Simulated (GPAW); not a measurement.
# Band structure of HfS₂

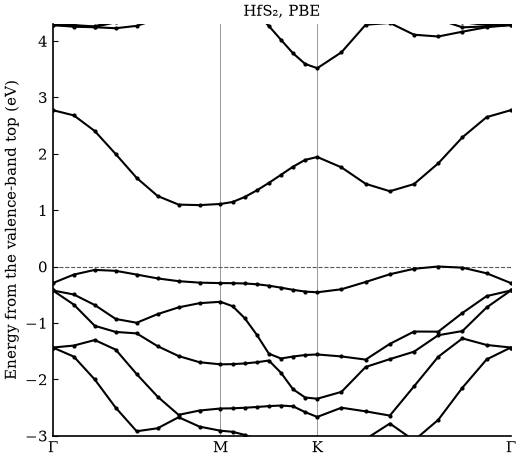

A single layer of HfS₂ with a hexagonal cell, 3.1 Å from its lowest to its highest nuclei, with a = 3.542 Å in the plane. These bands were taken from a PBE calculation by GPAW (a plane-wave cutoff of 450 eV). Dots are the computed points. Zero is the top of the valence band.

On the lines shown, the highest filled state is between Γ and K (about 38 % of the way from Γ), the lowest empty one between M and Γ (about 12 % of the way from M). The gap between them is 1.09 eV and indirect; the smallest vertical gap is 1.36 eV, between M and Γ (about 25 % of the way from M). Gaps from PBE tend to fall short of measured ones, often by a third or more. Spin–orbit coupling is left out.

| point | highest filled (eV) | lowest empty (eV) | difference (eV) |
| --- | --- | --- | --- |
| Γ | −0.29 | 2.77 | 3.07 |
| M | −0.29 | 1.11 | 1.40 |
| K | −0.46 | 1.94 | 2.40 |

Wall times in the study that this comes from, which may hold more runs than are used here (GPAW, PBE, HfS2, 3 atoms, cutoff 450 eV), all on 8 MPI ranks of Arm Neoverse V1, shared host:

| run | k-mesh | wall time |
| --- | --- | --- |
| SCF | 12×12×1 | 9.9 s |
| bands | – | 9.5 s |

Each time is that of one step. Some steps read the files of earlier runs, which need not all be listed here.
